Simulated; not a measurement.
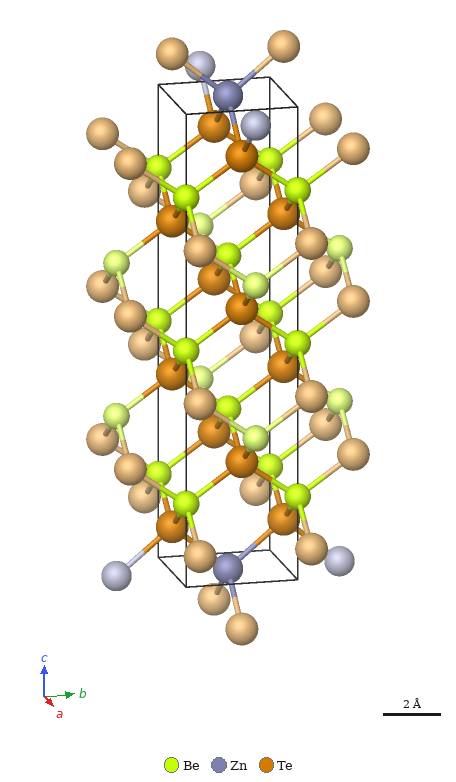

*The structure as given in the input (ball-and-stick view of the cell of the calculation, seen slightly off an axis; neighbours outside the cell are drawn fainter). An atom can appear more than once, as a periodic image.*

Be5ZnTe6: single-point calculation

System: Be5ZnTe6 (12 atoms in the cell).
Method: DFT, PBE, plane waves, PAW, no spin polarisation.

The structure was made by a generator, so it may or may not be a known phase.

### The input
```yaml
crystal:
  lattice:
    - [4.0571113, 0.0, 0.0]
    - [0.0, 4.0571113, 0.0]
    - [0.0, 0.0, 17.3244513]
  atoms:
    - { symbol: Be, position: [0.0, 0.0, 0.823756] }
    - { symbol: Be, position: [0.0, 0.0, 0.176244] }
    - { symbol: Be, position: [0.5, 0.5, 0.338253] }
    - { symbol: Be, position: [0.0, 0.0, 0.5] }
    - { symbol: Be, position: [0.5, 0.5, 0.661747] }
    - { symbol: Zn, position: [0.5, 0.5, 0.0] }
    - { symbol: Te, position: [0.5, 0.0, 0.096353] }
    - { symbol: Te, position: [0.0, 0.5, 0.257335] }
    - { symbol: Te, position: [0.5, 0.0, 0.419136] }
    - { symbol: Te, position: [0.0, 0.5, 0.580864] }
    - { symbol: Te, position: [0.5, 0.0, 0.742665] }
    - { symbol: Te, position: [0.0, 0.5, 0.903647] }
basis:
  ecutwfc: 420
kpoints:
  mp_grid: { grid: [8, 8, 2] }
hamiltonian:
  xc: pbe
scf:
  occupations: { method: gaussian, width: 0.02 }
  mixing: { preconditioner: resta }
output:
  forces: true
  eigenvalues: true
  stress: true
```

Launch command:
```bash
dft run input.yaml --threads 4 --pin off --max-ram 8192MiB --backend cpu --events-out ev --progress --plain --runs-dir out
```

### What the program printed
```
Engine: dft, aarch64-unknown-linux-gnu
Pseudopotentials: kind: paw
Pseudopotential: Be, paw, valence charge 2, recommended cutoff 420 eV (normal), Be.paw
Pseudopotential: Zn, paw, valence charge 12, recommended cutoff 420 eV (normal), Zn.paw
Pseudopotential: Te, paw, valence charge 16, recommended cutoff 420 eV (normal), Te.paw
Functional definition: PBE
  parameter kappa = 0.804
  parameter beta = 0.06672455060314922
  exchange = pbe_x(kappa = kappa, mu = beta*pi^2/3)
  correlation = pbe_c(beta = beta)
Crystal: 12 atoms, lattice volume = 285.163 Å³
Basis set: ecut = 420 eV, 5577 PW (Γ), exchange–correlation on 60×60×240 points (8 copies of the dense FFT grid, shifted against one another)
Bands: 71, of which v1, the nominal top of the filled ones, is band 59 counted from 1 (58 counted from 0)
Symmetry: 8 space group operations
Space group: P-4m2 (ITA 115), of the structure as read, at distance tolerance 6.6e-5 Å
k-points: 30 of 128
Non-local potential: Be, projectors of the file, l = 0: 2, l = 1: 2, l = 2: 1
Non-local potential: Zn, projectors of the file, l = 0: 2, l = 1: 2, l = 2: 3, l = 3: 1
Non-local potential: Te, projectors of the file, l = 0: 2, l = 1: 2, l = 2: 2, l = 3: 2
PAW form: soft (Blöchl's): semilocal exchange-correlation on the pseudo side does not see the compensation charge
PAW one-centre angular grid: Be, 110 points (default); XC on 64 Gauss nodes
PAW one-centre angular grid: Zn, 590 points (default); XC on 64 Gauss nodes
PAW one-centre angular grid: Te, 590 points (default); XC on 64 Gauss nodes
Initial density: superposition of atomic densities (neutral atoms: chi_scale 0, normalization atom), corrected by the library's trained network
Initial wavefunctions: pseudopotential atomic-orbital guess
Functional: x = pbe(κ = 0.804, μ = 0.2195149727645171), c = pbe(β = 0.06672455060314922)
SCF iter   1: F=—  HF=-45667.000124 eV  |F-HF|=—  |Δ(HF+E_count)|=         —  Δρ=6.64e-4  dr2=1.61e-2  ethr=1.77e-3  ⟨swp⟩=11.1  Hψ=10951  notcnv=0  defer=2
preconditioner: resta → Resta (q_TF=auto, 2.355 Å⁻¹)  ε∞=4.4, the Penn estimate 4.4184111802497945  [insulator: Δε(μ)=1.876 eV  Ē_g=9.058 eV  σ=0.020 eV  W_gap=1.00  ℏωp=16.7 eV]
SCF iter   2: F=—  HF=-45666.996925 eV  |F-HF|=—  |Δ(HF+E_count)|=   3.20e-3  Δρ=3.23e-4  dr2=9.17e-4  ethr=1.36e-5  ⟨swp⟩=2.9  Hψ=3614  notcnv=0  defer=165
SCF iter   3: F=—  HF=-45666.996962 eV  |F-HF|=—  |Δ(HF+E_count)|=   3.78e-5  Δρ=1.62e-4  dr2=1.35e-4  ethr=7.77e-7  ⟨swp⟩=2.0  Hψ=2744  notcnv=0  defer=77
automatic band count: iteration 3 solves 68 bands in place of 71: the levels show a gap, and the empty bands left out lie too high to hold charge; the band table lists the bands solved (type scf.n_extra_bands for more)
SCF iter   4: F=—  HF=-45666.997008 eV  |F-HF|=—  |Δ(HF+E_count)|=   4.53e-5  Δρ=1.15e-4  dr2=2.91e-5  ethr=1.15e-7  ⟨swp⟩=2.0  Hψ=2817  notcnv=0  defer=77
SCF iter   5: F=—  HF=-45666.996878 eV  |F-HF|=—  |Δ(HF+E_count)|=   1.30e-4  Δρ=4.34e-5  dr2=4.84e-6  ethr=2.47e-8  ⟨swp⟩=2.0  Hψ=2702  notcnv=0  defer=77
SCF iter   6: F=—  HF=-45666.996879 eV  |F-HF|=—  |Δ(HF+E_count)|=   5.22e-7  Δρ=1.37e-5  dr2=7.06e-7  ethr=4.10e-9  ⟨swp⟩=2.0  Hψ=2703  notcnv=0  defer=77
SCF iter   7: F=-45666.996879 eV  HF=-45666.996879 eV  |F-HF|=5.87e-8  |Δ(HF+E_count)|=   7.91e-7  Δρ=3.47e-6  dr2=4.43e-8  ethr=8.47e-11  ⟨swp⟩=9.0  Hψ=8716  notcnv=0
SCF 1 converged in 7 iterations: F = -45666.996879 eV  dr2 = 4.43e-8
  greatest PAW one-centre occupation: 0.998 electrons in one spin orbital (limit 2), on the Te atom at site 11 (counted from 0), in its partial waves of l = 2
SCF converged after 7 iterations
Free energy (F): -45666.996879 eV
Harris-Foulkes:  -45666.996879 eV  (|F-HF|=5.87e-8)
Internal energy: -45666.996879 eV  (E = F + TS)
E sigma→0 (E₀):  -45666.996879 eV
Fermi energy:    8.131504 eV
--- Per-component energies (eV) ---
  E_band       = -1630.083721
  E_kinetic    = 1307.490454
  E_local      = -10777.170458  (includes V_loc(G=0)·N_el)
  E_nonlocal   = -1222.811994
  E_hartree    = 6264.013048
  E_xc         = -976.878818
  E_vxc        = -774.895450  (∫ρ·V_xc dr)
  E_paw        = -30103.674211  (= ΣΔE_a)
  E_vpaw       = -2690.724456  (= ΣTr[D̂ρ^β])
  E_aug_tail   = -0.001342  (compensation charges beyond the density's cutoff)
  E_ewald      = -10157.963558
  E_smearing   = -0.000000  (= −TS)
  E_closure    = -0.000000  (closes the sum)
  Σ components = -45666.996879   (vs F -45666.996879, Δ=0.00e0)
--- Forces (eV/Å), atoms counted from 1 ---
  atom   1  Be    -0.00000000     0.00000000     0.00239634
  atom   2  Be    -0.00000000     0.00000000    -0.00239634
  atom   3  Be    -0.00000000     0.00000000     0.00057165
  atom   4  Be    -0.00000000     0.00000000     0.00000000
  atom   5  Be    -0.00000000     0.00000000    -0.00057165
  atom   6  Zn     0.00000000     0.00000000     0.00000000
  atom   7  Te     0.00000000     0.00000000    -0.00773008
  atom   8  Te    -0.00000000     0.00000000     0.00366457
  atom   9  Te    -0.00000000     0.00000000    -0.00201768
  atom  10  Te    -0.00000000     0.00000000     0.00201768
  atom  11  Te     0.00000000     0.00000000    -0.00366457
  atom  12  Te     0.00000000     0.00000000     0.00773008
  max |Σ_I F_I| component: 1.73e-18 eV/Å
--- Stress (GPa, compression-positive) ---
        0.023722       0.000000      -0.000000
        0.000000       0.023722       0.000000
       -0.000000       0.000000       0.030513
  P = ⅓ Tr σ = 0.0260 GPa (0.260 kbar)
--- Band table (eV; the first three rows and the last of 30) ---
  k-point 0: bands = ["-29.1044", "-29.1042", "-29.1037", "-29.1032", "-29.1005", "-29.1005", "-29.0993", "-29.0993", "-29.0975", "-29.0975", "-29.0958", "-29.0958", "-29.0921", "-29.0916", "-29.0908", "-29.0908", "-29.0905", "-29.0900", "-29.0898", "-29.0892", "-29.0825", "-29.0825", "-29.0795", "-29.0795", "-29.0766", "-29.0766", "-29.0722", "-29.0719", "-29.0597", "-29.0594", "-4.9946", "-4.7145", "-4.6200", "-3.9376", "-3.8039", "-3.3152", "0.3114", "0.3114", "0.3294", "0.4006", "0.4813", "2.0534", "3.0446", "3.2849", "4.5201", "4.5201", "4.8761", "4.8761", "5.1592", "5.1592", "5.3062", "5.4033", "6.0470", "6.0470", "6.3550", "6.3550", "7.0488", "7.1678", "7.1678", "9.1027", "9.2954", "9.5355", "9.7261", "10.0462", "10.1508", "10.3097", "10.5220", "10.6949"]
  k-point 1: bands = ["-29.1044", "-29.1042", "-29.1037", "-29.1032", "-29.1005", "-29.1005", "-29.0993", "-29.0993", "-29.0975", "-29.0975", "-29.0958", "-29.0958", "-29.0921", "-29.0916", "-29.0908", "-29.0908", "-29.0905", "-29.0900", "-29.0898", "-29.0892", "-29.0826", "-29.0826", "-29.0795", "-29.0795", "-29.0766", "-29.0766", "-29.0722", "-29.0719", "-29.0597", "-29.0594", "-4.9453", "-4.8726", "-4.3601", "-4.2442", "-3.5514", "-3.4131", "0.3114", "0.3114", "0.3275", "0.4010", "0.4813", "2.2291", "2.5176", "4.1066", "4.2954", "4.5521", "4.5521", "4.7583", "4.7583", "5.3910", "5.3910", "5.7099", "5.7099", "6.4436", "6.4895", "6.7045", "6.7045", "6.9968", "6.9968", "9.0951", "9.2751", "9.6329", "9.8276", "9.9663", "10.0189", "10.4645", "10.5362", "10.9562"]
  k-point 2: bands = ["-29.1039", "-29.1038", "-29.1033", "-29.1028", "-29.1004", "-29.1004", "-29.0993", "-29.0992", "-29.0976", "-29.0976", "-29.0960", "-29.0960", "-29.0921", "-29.0916", "-29.0909", "-29.0906", "-29.0903", "-29.0901", "-29.0897", "-29.0891", "-29.0827", "-29.0825", "-29.0796", "-29.0795", "-29.0765", "-29.0764", "-29.0718", "-29.0715", "-29.0598", "-29.0596", "-4.9027", "-4.6319", "-4.5406", "-3.8916", "-3.7632", "-3.3123", "0.3043", "0.3137", "0.3509", "0.4136", "0.4753", "2.1341", "2.8901", "3.1223", "4.0861", "4.5420", "4.6197", "4.6308", "4.6926", "4.9620", "5.0565", "5.2415", "6.0747", "6.2059", "6.2689", "6.3789", "6.4799", "6.7719", "7.1213", "9.4126", "9.6809", "9.9125", "10.2663", "10.4394", "10.4721", "10.6602", "10.9138", "10.9729"]
  k-point 29: bands = ["-29.1016", "-29.1016", "-29.1002", "-29.1000", "-29.0984", "-29.0984", "-29.0981", "-29.0981", "-29.0981", "-29.0976", "-29.0958", "-29.0958", "-29.0931", "-29.0931", "-29.0927", "-29.0927", "-29.0883", "-29.0883", "-29.0876", "-29.0876", "-29.0839", "-29.0826", "-29.0805", "-29.0795", "-29.0747", "-29.0747", "-29.0666", "-29.0666", "-29.0611", "-29.0611", "-3.3618", "-3.3618", "-3.3215", "-3.3215", "-3.3042", "-3.3042", "0.3412", "0.4002", "0.4233", "0.5294", "0.5294", "2.1601", "2.1788", "2.2022", "2.3127", "2.5567", "2.5866", "3.6030", "3.6983", "4.0750", "4.0750", "4.2482", "4.3555", "4.4109", "4.4109", "4.4405", "4.5031", "4.5676", "4.5676", "9.4694", "9.6222", "9.6222", "9.6955", "9.6955", "10.2689", "10.3188", "10.4457", "12.2973"]
```

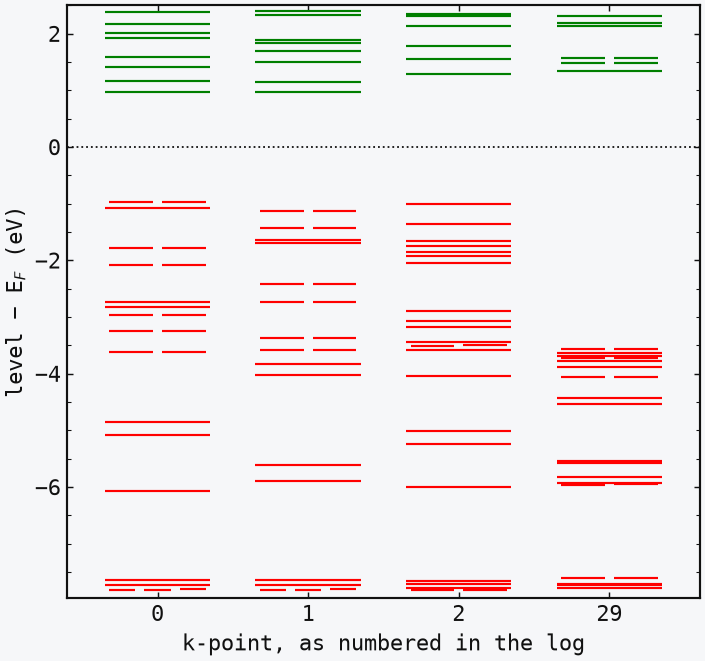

*Kohn–Sham levels near the Fermi level (dotted) at the few k-points that the log prints; levels within 0.02 eV of each other stand side by side.*

Among these points the highest filled and lowest empty levels are 1.93 eV apart, which is the gap on the mesh.

### Summary

| quantity | value |
| --- | --- |
| outcome | converged |
| space group (tolerance 0.01 Å) | P-4m2 (115) |
| electrons treated | 118 |
| free energy | −45666.9969 eV |
| Fermi energy | 8.132 eV |
| gap on the k-point mesh | 1.93 eV |
| pressure | 0.03 GPa |
| largest force (length of the vector) | 0.008 eV/Å |
| hardware | 4 threads of Arm Neoverse V2, 240 GiB of memory available, shared host |
| wall time | 14 s (CPU time 56 s) |
| peak memory | 0.91 GiB |

### Notes

Settings chosen away from the usual ones: scf.mixing.preconditioner set to resta.
